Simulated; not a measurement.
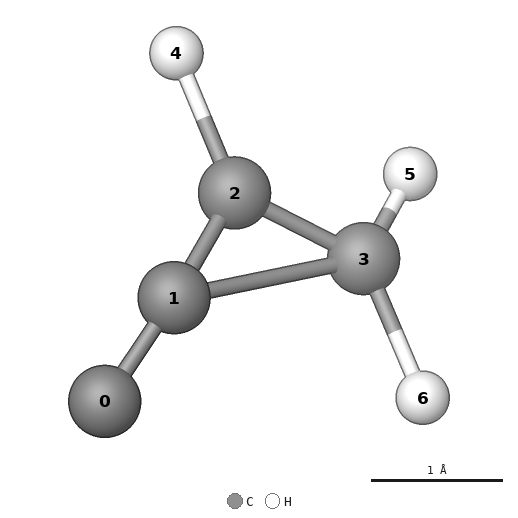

The picture shows the input geometry. Atoms are numbered from 0, in the order of the input.

Input:

```yaml
crystal:
  periodic: [false, false, false]
  atoms:
    - {symbol: C, position_ang: [-0.042854, -1.670629, 0.814147]}
    - {symbol: C, position_ang: [0.263322, -0.864639, 0.341937]}
    - {symbol: C, position_ang: [0.509188, 0.142699, 0.095109]}
    - {symbol: C, position_ang: [-0.484027, 0.483081, -0.381249]}
    - {symbol: H, position_ang: [1.538674, 0.668582, 0.282985]}
    - {symbol: H, position_ang: [-0.266173, 1.266576, -0.585852]}
    - {symbol: H, position_ang: [-1.518129, -0.025670, -0.567076]}
basis:
  gaussian: {orbitals: def2-SVP}
magnetization: {spin_polarized: true, initial_magnetization: 1}
hamiltonian: {xc: pbe, dispersion: d4}
relax: {f_tol: 0.03, max_steps: 250}
```

Command:

```sh
dft run in.yaml --threads 2 --pin off --events-out ev --progress --plain --max-ram 4352MiB
```

What the program printed (its end):

```
mean field -4182.48791849 eV, -153.7035960123 hartree, gradient 8.3e-6 eV, S^2 0.769562; 7 other end points of the search recorded, 0 dependent functions left out
the calculation of the forces begins
reference -4182.48794457 eV, -153.7035969710 hartree; 14, 13 occupied and 57, 58 virtual orbitals, 806 factors
Total energy: -4182.60011840 eV, -153.7077192831 hartree
Atom 0 at     0.195168    -2.308600     1.198787 Å, force     0.002237     0.001478    -0.000513 eV/Å
Atom 1 at     0.378495    -1.246562     0.515997 Å, force    -0.004787    -0.008070     0.002667 eV/Å
Atom 2 at     0.472563     0.092639     0.102125 Å, force     0.004508     0.007788    -0.006147 eV/Å
Atom 3 at    -0.546096     0.764067    -0.525053 Å, force     0.000561     0.001238     0.003337 eV/Å
Atom 4 at     1.430133     0.619265     0.278693 Å, force    -0.003521    -0.000859     0.001607 eV/Å
Atom 5 at    -0.412856     1.802191    -0.867281 Å, force     0.000003    -0.001494    -0.001117 eV/Å
Atom 6 at    -1.517405     0.277000    -0.703266 Å, force     0.000999    -0.000082     0.000165 eV/Å
Dipole moment:    -0.014417     0.687211    -0.419062 e Å
```

Timing: a run of the calculation behind this (7 atoms in its input) took 29 s on 2 threads of Intel Xeon Platinum 8259CL. The host was shared, and the program was a development build.
